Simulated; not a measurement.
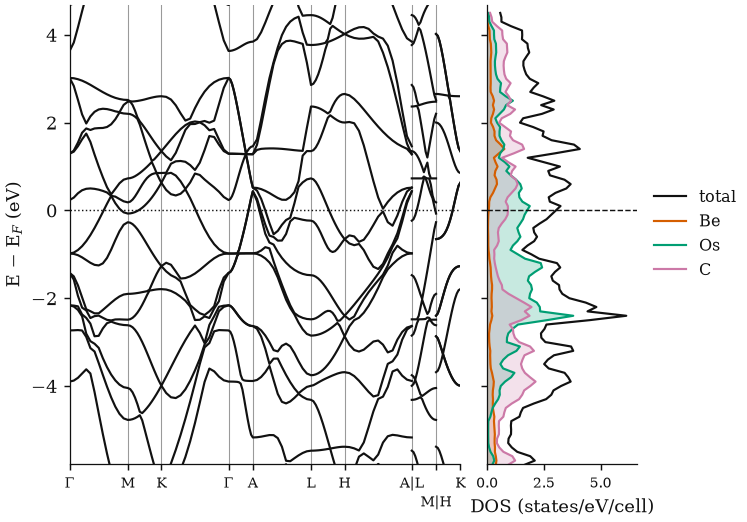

Write a caption that states what the plot shows.

Band structure and density of states of Be3OsC2, space group P6/mmm, 6 atoms in the cell. Computed with an electronic-structure code: DFT PBE, scalar-relativistic, plane waves, PAW, no spin polarisation, 12×12×6 k mesh, 420 eV cutoff, Gaussian smearing of 0.1 eV. Energies are counted from the Fermi level. The partial curves are projected on Löwdin-orthogonalised atomic shells.

A metal: 3 bands cross the Fermi level along this path. Bands cross the Fermi level on every line of the path. At Γ the nearest levels lie 0.98 eV below and 0.24 eV above the Fermi level. The density of states at the Fermi level is about 2.9 per eV and cell (mean within 0.25 eV), or 0.48 per atom.

The structure is an invented one, so it need not be a known or stable phase. Spin-orbit coupling is left out, which matters for Os.

Run time: the PBE single point behind this (6 atoms in its input) took 3.1 min of wall time on one thread of Arm Neoverse N1, with a peak memory of 0.45 GiB. The host was shared, and the program was a development build.
